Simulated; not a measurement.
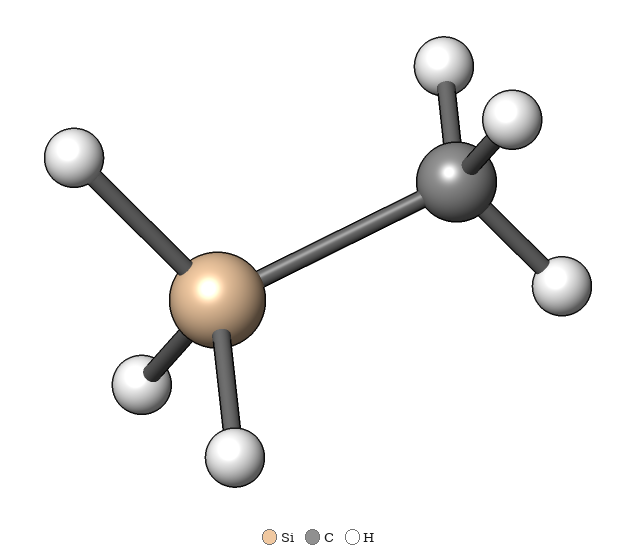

Sticks follow a distance rule. Harmonic vibrations computed with RKS PBE0-D4/def2-TZVP at a stationary point of the same level.

Is this a minimum or a saddle point?

Answer. A minimum: no imaginary frequency, and the lowest mode lies at 198 cm⁻¹.

How many vibrational modes are there, and where do they lie?

Answer. 18 modes: 198, 514, 514, 707, 879, 879, 936, 952, 952, 1278, 1452, 1452, 2219, 2220, 2220, 3055, 3141, 3141 cm⁻¹.

The PBE0-D4/def2-TZVP vibrational analysis behind this (8 atoms in its input) took 26 s of wall time on 4 threads (processor not recorded). The program was a development build.
